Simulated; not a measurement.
# Y2Mo2C: a trial structure relaxed, part 2 of 3

Aim: relax Y2Mo2C from this start, ThCr2Si2 type (I4/mmm, No. 139), and see where it ends.

DFT PBE, scalar-relativistic, plane waves, PAW. The steps go on from the part before.

## 4. Relaxing cell and atoms

Contents of input.yaml:

```yaml
crystal:
  lattice:
    - [-2.2338276079, 2.2338276079, 6.0824284205]
    - [2.2338276079, -2.2338276079, 6.0824284205]
    - [2.2338276079, 2.2338276079, -6.0824284205]
  atoms:
    - { symbol: "Y", position: [0.25, 0.75, 0.5] }
    - { symbol: "Y", position: [0.75, 0.25, 0.5] }
    - { symbol: Mo, position: [0.5842306694, 0.5842306694, 0.0] }
    - { symbol: Mo, position: [0.4157693306, 0.4157693306, 0.0] }
    - { symbol: C, position: [0.0, 0.0, 0.0] }
basis:
  ecutwfc: 420
kpoints:
  mp_grid: { grid: [12, 12, 12] }
hamiltonian:
  xc: pbe
scf:
  occupations: { method: gaussian, width: 0.1 }
output:
  forces: true
  stress: true
  eigenvalues: true
relax:
  adjacent_minimum: "off"
  f_tol: 0.01
  max_steps: 80
  cell: { stress_tol: 0.05 }
```

On the command line:

```
dft run input.yaml --threads 1 --pin off --max-ram 2560MiB --backend cpu --events-out ev --progress --plain --runs-dir out
```

What it wrote:

```text
Warning: RAYON_NUM_THREADS=1 ignored (pool sized by the plan → 1); use --threads N
basis.fft_grid_basis auto: the FFT boxes are laid along the combinations [[1, 0, 1], [0, 1, 1], [0, 0, 1]] of the cell's own vectors, 4.468, 4.468 and 6.854 Å long. The dense box has 30×30×48 points. Along the cell's own vectors, as sized, it would have 48×48×48, 2.56 times as many. Of the 16 symmetry operations that the crystal satisfies within crystal.symmetry.tolerance (time reversal apart; of a slab, those that keep its plane) the dense box along the cell's own vectors carries 16, and the one as laid loses 12 of those. basis.fft_grid_basis: typed keeps the cell's own vectors: state it where this run's energies or levels are differenced outside the engine with another run's, or held beside a run that keeps those vectors.
Engine: dft, aarch64-unknown-linux-gnu
Pseudopotentials: kind: paw
Pseudopotential: Y, paw, valence charge 11, recommended cutoff 420 eV (normal), Y.paw
Pseudopotential: Mo, paw, valence charge 14, recommended cutoff 420 eV (normal), Mo.paw
Pseudopotential: C, paw, valence charge 4, recommended cutoff 420 eV (normal), C.paw
Functional definition: PBE
  parameter kappa = 0.804
  parameter beta = 0.06672455060314922
  exchange = pbe_x(kappa = kappa, mu = beta*pi^2/3)
  correlation = pbe_c(beta = beta)
Crystal: 5 atoms, lattice volume = 121.405 Å³
Basis set: ecut = 420 eV, 2405 PW (Γ), FFT grids on a1+a3, a2+a3, a3, exchange–correlation on 60×60×96 points (8 copies of the dense FFT grid, shifted against one another)
Bands: 33, of which v1, the nominal top of the filled ones, is band 27 counted from 1 (26 counted from 0)
Symmetry: 16 space group operations
Space group: I4/mmm (ITA 139), of the structure as read, at distance tolerance 5.0e-5 Å
k-points: 163 of 1728
Non-local potential: Y, projectors of the file, l = 0: 3, l = 1: 2, l = 2: 2, l = 3: 1
Non-local potential: Mo, projectors of the file, l = 0: 3, l = 1: 2, l = 2: 2, l = 3: 1
Non-local potential: C, projectors of the file, l = 0: 2, l = 1: 2, l = 2: 1
PAW form: soft (Blöchl's): semilocal exchange-correlation on the pseudo side does not see the compensation charge
PAW one-centre angular grid: Y, 590 points (default); XC on 64 Gauss nodes
PAW one-centre angular grid: Mo, 590 points (default); XC on 64 Gauss nodes
PAW one-centre angular grid: C, 110 points (default); XC on 64 Gauss nodes
Initial density: superposition of atomic densities (neutral atoms: chi_scale 0, normalization atom), corrected by the library's trained network
Initial wavefunctions: pseudopotential atomic-orbital guess
Functional: x = pbe(κ = 0.804, μ = 0.2195149727645171), c = pbe(β = 0.06672455060314922)
SCF iter   1: F=—  HF=-17848.755933 eV  |F-HF|=—  |Δ(HF+E_count)|=         —  Δρ=1.43e-2  dr2=2.99e-1  ethr=1.77e-3  ⟨swp⟩=5.3  Hψ=19912  notcnv=0
preconditioner: auto → Kerker (q_TF=auto, 2.384 Å⁻¹)  [metal: Δε(μ)=0.003 eV  Ē_g=3.248 eV  σ=0.100 eV  W_gap=0.02  n_scr=32 (ndim 8)  ℏωp=15.8 eV  f_vac=0.000  D(μ)=8.95/eV (n_scr^D=102)]
SCF iter   2: F=—  HF=-17848.714811 eV  |F-HF|=—  |Δ(HF+E_count)|=   4.11e-2  Δρ=8.11e-3  dr2=1.08e-1  ethr=5.55e-4  ⟨swp⟩=1.0  Hψ=6685  notcnv=0  defer=1
SCF iter   3: F=—  HF=-17848.696310 eV  |F-HF|=—  |Δ(HF+E_count)|=   1.85e-2  Δρ=9.87e-4  dr2=9.99e-4  ethr=2.01e-4  ⟨swp⟩=2.0  Hψ=7657  notcnv=0  defer=1
SCF iter   4: F=—  HF=-17848.696706 eV  |F-HF|=—  |Δ(HF+E_count)|=   3.96e-4  Δρ=3.73e-4  dr2=1.79e-4  ethr=1.85e-6  ⟨swp⟩=2.3  Hψ=8959  notcnv=0  defer=1
SCF iter   5: F=—  HF=-17848.696754 eV  |F-HF|=—  |Δ(HF+E_count)|=   4.82e-5  Δρ=1.01e-4  dr2=2.83e-5  ethr=3.32e-7  ⟨swp⟩=2.0  Hψ=6530  notcnv=0  defer=1
SCF iter   6: F=—  HF=-17848.696752 eV  |F-HF|=—  |Δ(HF+E_count)|=   1.46e-6  Δρ=2.81e-5  dr2=1.62e-6  ethr=5.23e-8  ⟨swp⟩=2.0  Hψ=6713  notcnv=0  defer=55
SCF iter   7: F=—  HF=-17848.696753 eV  |F-HF|=—  |Δ(HF+E_count)|=   2.03e-7  Δρ=8.65e-6  dr2=1.90e-7  ethr=3.01e-9  ⟨swp⟩=2.0  Hψ=8060  notcnv=0  defer=55
SCF iter   8: F=-17848.696753 eV  HF=-17848.696753 eV  |F-HF|=8.37e-10  |Δ(HF+E_count)|=   3.95e-8  Δρ=2.36e-6  dr2=9.61e-9  ethr=1.85e-10  ⟨swp⟩=6.5  Hψ=18425  notcnv=0
SCF 1 converged in 8 iterations: F = -17848.696753 eV  dr2 = 9.61e-9
relax step   1: F+E_penalty+E_count = -17848.69675271 eV  Δ(F+E_penalty+E_count) = +0.000e0 eV  max|allowed force component| = 1.071e-1 eV/Å  Δτ_max = 0.0000 Å  P = -0.069 GPa  Ω = 121.405 Å³  (8 SCF iters, dr2 threshold 1.00e-7 eV, accepted)
Crystal: 5 atoms, lattice volume = 121.540 Å³
Initial density: handed on by an earlier stage of this run
Initial wavefunctions: those handed on with the density
iter 1 solved again at ethr=1.06e-5 eV; its pass at ethr=3.10e-3 eV (dr2=5.71e-3 eV) is discarded
SCF iter   1: F=—  HF=-17848.698446 eV  |F-HF|=—  |Δ(HF+E_count)|=         —  Δρ=1.08e-3  dr2=6.02e-3  ethr=1.06e-5  ⟨swp⟩=2.0  Hψ=25650  notcnv=0
preconditioner: auto → Kerker (q_TF=auto, 2.383 Å⁻¹)  [metal: Δε(μ)=0.002 eV  Ē_g=3.272 eV  σ=0.100 eV  W_gap=0.01  n_scr=32 (ndim 8)  ℏωp=15.8 eV  f_vac=0.000  D(μ)=8.99/eV (n_scr^D=102)]
SCF iter   2: F=—  HF=-17848.697965 eV  |F-HF|=—  |Δ(HF+E_count)|=   4.81e-4  Δρ=3.71e-4  dr2=6.34e-4  ethr=1.06e-5  ⟨swp⟩=1.4  Hψ=5462  notcnv=0
SCF iter   3: F=—  HF=-17848.697865 eV  |F-HF|=—  |Δ(HF+E_count)|=   1.01e-4  Δρ=1.51e-4  dr2=9.46e-5  ethr=1.17e-6  ⟨swp⟩=1.4  Hψ=5467  notcnv=0
SCF iter   4: F=—  HF=-17848.697857 eV  |F-HF|=—  |Δ(HF+E_count)|=   7.87e-6  Δρ=5.92e-5  dr2=7.93e-6  ethr=1.75e-7  ⟨swp⟩=2.0  Hψ=6998  notcnv=0
iter 5 did not close the SCF: its close was put off for the readings that it lacked (scf_convergence_deferred on its scf_iter line)
SCF iter   5: F=-17848.697856 eV  HF=-17848.697856 eV  |F-HF|=4.65e-8  |Δ(HF+E_count)|=   6.89e-7  Δρ=1.14e-5  dr2=2.00e-7  ethr=1.47e-8  ⟨swp⟩=2.0  Hψ=8334  notcnv=0
SCF iter   6: F=-17848.697856 eV  HF=-17848.697856 eV  |F-HF|=4.36e-8  |Δ(HF+E_count)|=   7.88e-9  Δρ=5.54e-6  dr2=6.55e-8  ethr=3.70e-10  ⟨swp⟩=2.1  Hψ=18555  notcnv=0
SCF 2 converged in 6 iterations: F = -17848.697856 eV  dr2 = 6.55e-8
relax step   2: F+E_penalty+E_count = -17848.69785598 eV  Δ(F+E_penalty+E_count) = -1.103e-3 eV  max|allowed force component| = 1.558e-2 eV/Å  Δτ_max = 0.0004 Å  P = +0.099 GPa  Ω = 121.540 Å³  energy of the carried Pulay correction = -3.874e-5 eV  (6 SCF iters, dr2 threshold 5.00e-7 eV, accepted)
Crystal: 5 atoms, lattice volume = 122.598 Å³
Basis set: ecut = 420 eV, 2437 PW (Γ), FFT grids on a1+a3, a2+a3, a3, exchange–correlation on 60×60×96 points (8 copies of the dense FFT grid, shifted against one another)
iter 1 solved again at ethr=1.11e-4 eV; its pass at ethr=3.10e-3 eV (dr2=5.98e-2 eV) is discarded
SCF iter   1: F=—  HF=-17848.704847 eV  |F-HF|=—  |Δ(HF+E_count)|=         —  Δρ=3.27e-3  dr2=6.04e-2  ethr=1.11e-4  ⟨swp⟩=1.0  Hψ=26110  notcnv=0
preconditioner: auto → Kerker (q_TF=auto, 2.380 Å⁻¹)  [metal: Δε(μ)=0.002 eV  Ē_g=3.267 eV  σ=0.100 eV  W_gap=0.01  n_scr=32 (ndim 8)  ℏωp=15.7 eV  f_vac=0.000  D(μ)=9.09/eV (n_scr^D=102)]
SCF iter   2: F=—  HF=-17848.699838 eV  |F-HF|=—  |Δ(HF+E_count)|=   5.01e-3  Δρ=1.14e-3  dr2=7.63e-3  ethr=1.11e-4  ⟨swp⟩=1.2  Hψ=5419  notcnv=0
SCF iter   3: F=—  HF=-17848.698944 eV  |F-HF|=—  |Δ(HF+E_count)|=   8.94e-4  Δρ=3.66e-4  dr2=3.73e-4  ethr=1.41e-5  ⟨swp⟩=1.6  Hψ=5604  notcnv=0
SCF iter   4: F=—  HF=-17848.698916 eV  |F-HF|=—  |Δ(HF+E_count)|=   2.80e-5  Δρ=1.04e-4  dr2=1.61e-5  ethr=6.91e-7  ⟨swp⟩=2.0  Hψ=6981  notcnv=0
SCF iter   5: F=—  HF=-17848.698920 eV  |F-HF|=—  |Δ(HF+E_count)|=   3.73e-6  Δρ=2.46e-5  dr2=1.82e-6  ethr=2.98e-8  ⟨swp⟩=2.0  Hψ=8346  notcnv=0
SCF iter   6: F=-17848.698920 eV  HF=-17848.698920 eV  |F-HF|=4.77e-10  |Δ(HF+E_count)|=   2.35e-8  Δρ=5.61e-6  dr2=5.23e-8  ethr=1.27e-10  ⟨swp⟩=3.7  Hψ=22212  notcnv=0
SCF 3 converged in 6 iterations: F = -17848.698920 eV  dr2 = 5.23e-8
relax step   3: F+E_penalty+E_count = -17848.69891999 eV  Δ(F+E_penalty+E_count) = -1.064e-3 eV  max|allowed force component| = 7.391e-2 eV/Å  Δτ_max = 0.0049 Å  P = +0.012 GPa  Ω = 122.598 Å³  energy of the carried Pulay correction = -3.408e-4 eV  (6 SCF iters, dr2 threshold 6.87e-8 eV, accepted)
[... 12 lines left out ...]
relax step   4: F+E_penalty+E_count = -17848.69923045 eV  Δ(F+E_penalty+E_count) = -3.105e-4 eV  max|allowed force component| = 3.931e-2 eV/Å  Δτ_max = 0.0048 Å  P = +0.009 GPa  Ω = 122.759 Å³  energy of the carried Pulay correction = -3.867e-4 eV  (6 SCF iters, dr2 threshold 3.41e-7 eV, accepted)
[... 12 lines left out ...]
relax step   5: F+E_penalty+E_count = -17848.69929265 eV  Δ(F+E_penalty+E_count) = -6.220e-5 eV  max|allowed force component| = 2.046e-3 eV/Å  Δτ_max = 0.0025 Å  P = +0.000 GPa  Ω = 122.758 Å³  energy of the carried Pulay correction = -3.864e-4 eV  (6 SCF iters, dr2 threshold 9.66e-8 eV, accepted)
Basis set: ecut = 420 eV, 2451 PW (Γ), FFT grids on a1+a3, a2+a3, a3, exchange–correlation on 64×64×96 points (8 copies of the dense FFT grid, shifted against one another)
Initial wavefunctions: pseudopotential atomic-orbital guess (no wavefunctions were taken with the density)
iter 1 solved again at ethr=1.27e-7 eV; its pass at ethr=3.10e-3 eV (dr2=6.84e-5 eV) is discarded
SCF iter   1: F=—  HF=-17848.699697 eV  |F-HF|=—  |Δ(HF+E_count)|=         —  Δρ=7.24e-5  dr2=5.84e-7  ethr=1.27e-7  ⟨swp⟩=3.2  Hψ=36097  notcnv=0
preconditioner: auto → Kerker (q_TF=auto, 2.379 Å⁻¹)  [metal: Δε(μ)=0.001 eV  Ē_g=3.255 eV  σ=0.100 eV  W_gap=0.00  n_scr=32 (ndim 8)  ℏωp=15.7 eV  f_vac=0.000  D(μ)=8.87/eV (n_scr^D=102)]
SCF iter   2: F=—  HF=-17848.699717 eV  |F-HF|=—  |Δ(HF+E_count)|=   2.01e-5  Δρ=3.67e-5  dr2=1.02e-7  ethr=1.08e-9  ⟨swp⟩=2.0  Hψ=6948  notcnv=0
SCF iter   3: F=—  HF=-17848.699728 eV  |F-HF|=—  |Δ(HF+E_count)|=   1.08e-5  Δρ=3.33e-6  dr2=2.18e-9  ethr=1.88e-10  ⟨swp⟩=2.0  Hψ=7145  notcnv=0
SCF iter   4: F=—  HF=-17848.699728 eV  |F-HF|=—  |Δ(HF+E_count)|=   6.90e-8  Δρ=2.57e-7  dr2=6.34e-11  ethr=4.04e-12  ⟨swp⟩=2.0  Hψ=7150  notcnv=0
iter 5 did not close the SCF: its close was put off for the readings that it lacked (scf_convergence_deferred on its scf_iter line)
SCF iter   5: F=-17848.699728 eV  HF=-17848.699728 eV  |F-HF|=1.46e-11  |Δ(HF+E_count)|=  2.55e-11  Δρ=7.40e-8  dr2=5.70e-12  ethr=1.00e-12  ⟨swp⟩=1.0  Hψ=5379  notcnv=0
iter 6 did not close the SCF: its close was put off for the readings that it lacked (scf_convergence_deferred on its scf_iter line)
SCF iter   6: F=-17848.699728 eV  HF=-17848.699728 eV  |F-HF|=3.64e-12  |Δ(HF+E_count)|=  1.09e-11  Δρ=1.73e-8  dr2=6.74e-13  ethr=1.00e-12  ⟨swp⟩=1.0  Hψ=5379  notcnv=0
iter 7 did not close the SCF: its close was put off for the readings that it lacked (scf_convergence_deferred on its scf_iter line)
SCF iter   7: F=-17848.699728 eV  HF=-17848.699728 eV  |F-HF|=3.64e-12  |Δ(HF+E_count)|=  3.64e-12  Δρ=4.60e-9  dr2=4.34e-14  ethr=1.00e-12  ⟨swp⟩=1.0  Hψ=5379  notcnv=0
iter 8 did not close the SCF: its close was put off for the readings that it lacked (scf_convergence_deferred on its scf_iter line)
SCF iter   8: F=-17848.699728 eV  HF=-17848.699728 eV  |F-HF|=0.00e0  |Δ(HF+E_count)|=  7.28e-12  Δρ=1.55e-9  dr2=7.78e-15  ethr=1.00e-12  ⟨swp⟩=1.0  Hψ=5379  notcnv=0
SCF iter   9: F=-17848.699728 eV  HF=-17848.699728 eV  |F-HF|=1.09e-11  |Δ(HF+E_count)|=  3.64e-12  Δρ=5.78e-10  dr2=5.64e-16  ethr=1.00e-12  ⟨swp⟩=1.0  Hψ=11421  notcnv=0
SCF 6 converged in 9 iterations: F = -17848.699728 eV  dr2 = 5.64e-16
relax step   6: F+E_penalty+E_count = -17848.69972833 eV  Δ(F+E_penalty+E_count) = -4.357e-4 eV  max|allowed force component| = 2.195e-3 eV/Å  Δτ_max = 0.0000 Å  P = +0.003 GPa  Ω = 122.758 Å³  stress off target by 3.98e-3 GPa  SCF on the basis re-selected at this cell (its energy is not comparable with the rows above)  (9 SCF iters)
basis re-selected at this cell: Δ(F+E_penalty+E_count) = -4.357e-4 eV, ΔP = +0.003 GPa vs the last step (what re-selecting the basis moved, of the pressure what is left beyond the Pulay correction that the steps carried, after the strain that the cell walked since its last selection, with what the two solves' SCF thresholds leave and, on support functions, any second-order correction that the steps lacked; it is no measure of the basis error at this ecutwfc). The dense FFT grid was sized anew with the basis: this SCF ran on 32×32×48 points, the steps before it on 30×30×48, so part of this shift can come from that change (see relax.cell in the input reference). This SCF's stress stands 3.98e-3 GPa from its target on what of the cell is left free (relax.cell.stress_tol is 5.00e-2 GPa) and its largest allowed force component is 2.20e-3 eV/Å (relax.f_tol is 1.00e-2 eV/Å): within both
SCF converged after 9 iterations
Free energy (F): -17848.699728 eV
Harris-Foulkes:  -17848.699728 eV  (|F-HF|=1.09e-11)
Internal energy: -17848.655366 eV  (E = F + TS)
E sigma→0 (E₀):  -17848.677547 eV
Entropy (-TS):   -0.044363 eV (-8.873 meV/atom)
Fermi energy:    9.940923 eV
--- Per-component energies (eV) ---
  E_band       = -612.707143
  E_kinetic    = 1570.906016
  E_local      = -4313.164555  (includes V_loc(G=0)·N_el)
  E_nonlocal   = 425.523829
  E_hartree    = 1506.397062
  E_xc         = -753.515272
  E_vxc        = -904.702530  (∫ρ·V_xc dr)
  E_paw        = -12154.451553  (= ΣΔE_a)
  E_vpaw       = -404.064122  (= ΣTr[D̂ρ^β])
  E_aug_tail   = 0.000095  (compensation charges beyond the density's cutoff)
  E_ewald      = -4130.350987
  E_smearing   = -0.044363  (= −TS)
  E_closure    = 0.000000  (closes the sum)
  Σ components = -17848.699728   (vs F -17848.699728, Δ=0.00e0)
--- Forces (eV/Å), atoms counted from 1 ---
  atom   1  Y     -0.00000000    -0.00000000     0.00000000
  atom   2  Y      0.00000000    -0.00000000     0.00000000
  atom   3  Mo     0.00000000     0.00000000     0.00219531
  atom   4  Mo     0.00000000    -0.00000000    -0.00219531
  atom   5  C      0.00000000     0.00000000     0.00000000
  max |Σ_I F_I| component: 9.54e-18 eV/Å
--- Stress (GPa, compression-positive) ---
        0.003978       0.000000       0.000000
        0.000000       0.003978       0.000000
        0.000000       0.000000       0.001332
  P = ⅓ Tr σ = 0.0031 GPa (0.031 kbar)
--- Band table (eV; the first three rows and the last of 163) ---
  k-point 0: bands = ["-51.2770", "-50.2867", "-32.3198", "-32.1469", "-27.1333", "-25.1265", "-25.1265", "-24.4863", "-24.4863", "-23.1416", "-12.6820", "-12.6820", "-12.3949", "-12.2071", "-11.9602", "-11.9602", "1.2915", "6.0219", "6.8839", "6.8839", "7.7040", "7.8477", "8.4676", "8.5771", "8.7878", "9.3300", "9.3300", "9.5654", "10.7982", "10.8130", "10.9397", "11.1756", "11.1756"]
  k-point 1: bands = ["-51.2770", "-50.2867", "-32.3140", "-32.1527", "-27.1338", "-25.1268", "-25.1264", "-24.4865", "-24.4860", "-23.1416", "-12.6897", "-12.6316", "-12.3881", "-12.2130", "-12.0208", "-11.9550", "1.3238", "6.1037", "6.8908", "6.8981", "7.5831", "7.9443", "8.4207", "8.5647", "8.8393", "9.3770", "9.5203", "9.5836", "10.7256", "10.9661", "11.0821", "11.1033", "11.1468"]
  k-point 2: bands = ["-51.2770", "-50.2867", "-32.2981", "-32.1684", "-27.1353", "-25.1276", "-25.1262", "-24.4870", "-24.4854", "-23.1418", "-12.7109", "-12.4919", "-12.3694", "-12.2291", "-12.1831", "-11.9409", "1.4050", "6.2996", "6.9014", "6.9541", "7.2921", "8.1838", "8.5453", "8.5678", "8.9805", "9.4699", "9.6249", "9.8420", "10.5958", "10.7881", "11.0535", "11.3225", "11.4687"]
  k-point 162: bands = ["-51.2770", "-50.2868", "-32.3180", "-32.1469", "-27.1414", "-25.1274", "-25.1274", "-24.4852", "-24.4852", "-23.1322", "-12.6840", "-12.6840", "-12.4016", "-12.2063", "-11.9593", "-11.9593", "1.3773", "6.1770", "6.6173", "7.1074", "7.1074", "8.0396", "8.7782", "8.8487", "9.0270", "9.2930", "9.5119", "9.5119", "9.8364", "9.8364", "10.3674", "10.9166", "11.7331"]
--- Relaxed structure (5 steps of the walk, 5 accepted, 1 SCFs on fresh bases) ---
  F+E_penalty+E_count = -17848.69972833 eV   max|allowed force component| = 2.195e-3 eV/Å   (the final SCF, on the basis selected at the relaxed cell)
  cell:  # Å, volume = 122.7583 Å³
    - [-2.2646325630626603, 2.2646325630626603, 5.984051285576292]
    - [2.2646325630626603, -2.2646325630626603, 5.984051285576292]
    - [2.2646325630626603, 2.2646325630626603, -5.984051285576292]
  atoms:
    - { symbol: Y, position: [0.25000000000000006, 0.7499999999999999, 0.49999999999999994] }
    - { symbol: Y, position: [0.7499999999999999, 0.25000000000000006, 0.49999999999999994] }
    - { symbol: Mo, position: [0.5852589151122373, 0.5852589151122373, 2.612527975036087e-35] }
    - { symbol: Mo, position: [0.41474108488776273, 0.41474108488776273, 5.323226323606724e-35] }
    - { symbol: C, position: [1.3368864755128259e-20, 1.3368864755128203e-20, -3.4823418729767107e-35] }
```

Run time: 3.8 min. Hardware: 1 thread of Arm Neoverse V1, shared host; peak memory 0.73 GiB.

The steps of the relaxation:

```
step  energy from step 1 (eV/cell)  largest force component (eV/Å)  pressure (GPa)  volume (Å³)
   1                        0.0000                          0.1071           -0.07       121.40
   2                       -0.0011                          0.0156            0.10       121.54
   3                       -0.0022                          0.0739            0.01       122.60
   4                       -0.0025                          0.0393            0.01       122.76
   5                       -0.0025                          0.0020            0.00       122.76
   6                       -0.0030                          0.0022            0.00       122.76
```

Step 1 is the start. Step 6 repeats the geometry before it on a plane-wave basis chosen anew for that cell, so its energy need not be comparable with the rows above.

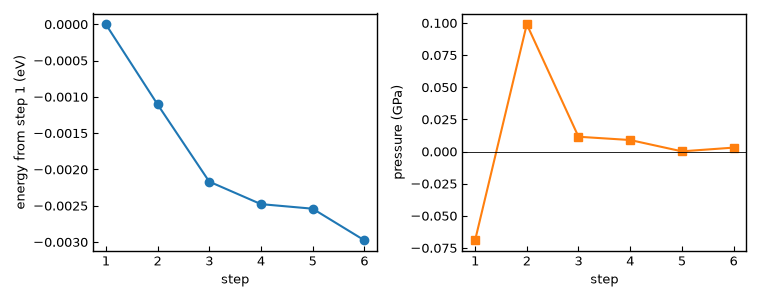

Energy and pressure along the relaxation.

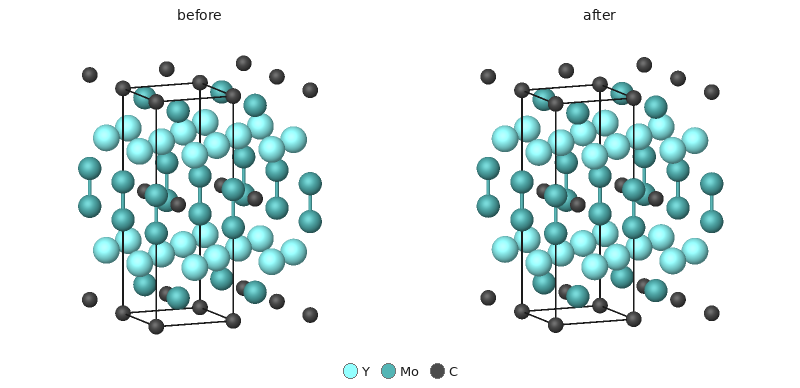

Before and after, at one scale.

Lengths and angles in the start's conventional setting:

|  | before | after | change |
| --- | --- | --- | --- |
| a (Å) | 4.468 | 4.529 | +1.4 % |
| b (Å) | 4.468 | 4.529 | +1.4 % |
| c (Å) | 12.165 | 11.968 | -1.6 % |
| volume (Å³/atom) | 24.28 | 24.55 | +1.1 % |
| shortest distance (Å) | 2.049 | 2.041 | -0.4 % |
| space group (0.01 Å) | I4/mmm | I4/mmm | same |

Forces and stress were held to the start's 16 operations: a distortion of lower symmetry was not tested.

## 5. Changed: ecutwfc 550 eV, dr2_threshold 1.0e-06

Contents of input.yaml:

```yaml
crystal:
  lattice:
    - [-2.2646325631, 2.2646325631, 5.9840512856]
    - [2.2646325631, -2.2646325631, 5.9840512856]
    - [2.2646325631, 2.2646325631, -5.9840512856]
  atoms:
    - { symbol: "Y", position: [0.25, 0.75, 0.5] }
    - { symbol: "Y", position: [0.75, 0.25, 0.5] }
    - { symbol: Mo, position: [0.5852589151, 0.5852589151, 0.0] }
    - { symbol: Mo, position: [0.4147410849, 0.4147410849, 0.0] }
    - { symbol: C, position: [0.0, 0.0, 0.0] }
basis:
  ecutwfc: "550 eV"
kpoints:
  mp_grid: { grid: [12, 12, 12] }
hamiltonian:
  xc: pbe
scf:
  occupations: { method: gaussian, width: 0.1 }
  convergence: { dr2_threshold: 1.0e-06 }
output:
  forces: true
  eigenvalues: true
  stress: true
```

On the command line:

```
dft run input.yaml --threads 1 --pin off --max-ram 2560MiB --backend cpu --events-out ev --progress --plain --runs-dir out
```

What it wrote, shortened:

```text
Warning: scf.convergence.dr2_threshold = 1e-6 eV is looser than this run's default, which is 1e-7 eV or tighter. The error in the forces grows as the threshold's square root, so leave the key out unless less accurate forces are enough
Warning: output.stress: scf.convergence.dr2_threshold = 1e-6 eV is looser than the 5e-10 eV advised for a printed stress (1e-10 eV for each atom of the cell: 5). What an SCF threshold leaves in a stress goes as its square root, and in the free energy as the threshold itself, and one [...]
Warning: RAYON_NUM_THREADS=1 ignored (pool sized by the plan → 1); use --threads N
[...]
Pseudopotentials: kind: paw
[...]
SCF converged after 7 iterations
Free energy (F): -17848.704239 eV
[...]
E sigma→0 (E₀):  -17848.682059 eV
Entropy (-TS):   -0.044359 eV (-8.872 meV/atom)
Fermi energy:    9.940815 eV
[...]
--- Forces (eV/Å), atoms counted from 1 ---
  atom   1  Y      0.00000000     0.00000000     0.00000000
  atom   2  Y     -0.00000000     0.00000000    -0.00000000
  atom   3  Mo     0.00000000    -0.00000000     0.00005787
  atom   4  Mo    -0.00000000     0.00000000    -0.00005787
  atom   5  C      0.00000000    -0.00000000    -0.00000000
[...]
--- Stress (GPa, compression-positive) ---
        0.004107      -0.000000       0.000000
       -0.000000       0.004107      -0.000000
        0.000000      -0.000000      -0.004222
  P = ⅓ Tr σ = 0.0013 GPa (0.013 kbar)
--- Band table (eV; the first three rows and the last of 163) ---
[...]
```

Run time: 48 s. Hardware: 1 thread of Arm Neoverse V1, shared host; peak memory 0.88 GiB.

```
    run     ending  energy change  pressure (GPa)  gap (eV)  force (eV/Å)  cycles     time
 step 4  converged              0             0.0      0.00          0.00       -  3.8 min
variant  converged  -0.9 meV/atom             0.0      0.00          0.00       7     48 s
```

Changing the cutoff and convergence setting moves the energy by -0.9 meV/atom. More plane waves (550 against 420 eV) lower the energy, so the reference carries at least that much basis error.

(Continued in part 3 of 3.)
